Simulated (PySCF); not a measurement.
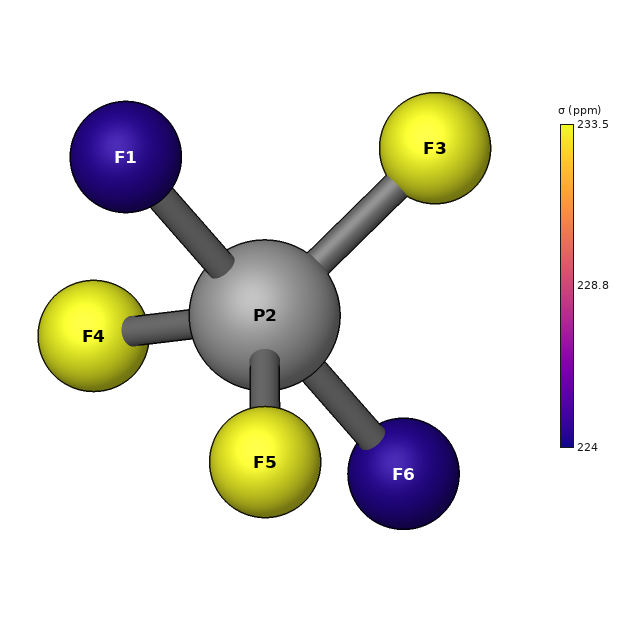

Atoms are coloured by their isotropic NMR shieldings (F only, the others grey). The computed structure is the end point of a PBE0-D3(BJ)/def2-SVP optimisation. No frequency run is at hand to confirm it as a minimum. Method: GIAO mPW1PW91/pcSseg-2 NMR shielding, non-relativistic, gas phase (PySCF 2.14.0).

Give the isotropic NMR shieldings of the F atoms atom by atom.

```csv
atom,σ (ppm)
F1,224.4
F3,233.4
F4,233.4
F5,233.4
F6,224.4
```

Run time: the mPW1PW91/pcSseg-2 NMR shielding run behind this (6 atoms in its input) took 21 s of wall time on one thread of Intel Xeon Platinum 8259CL, with a peak memory of 1.1 GiB. The host was shared with other jobs.
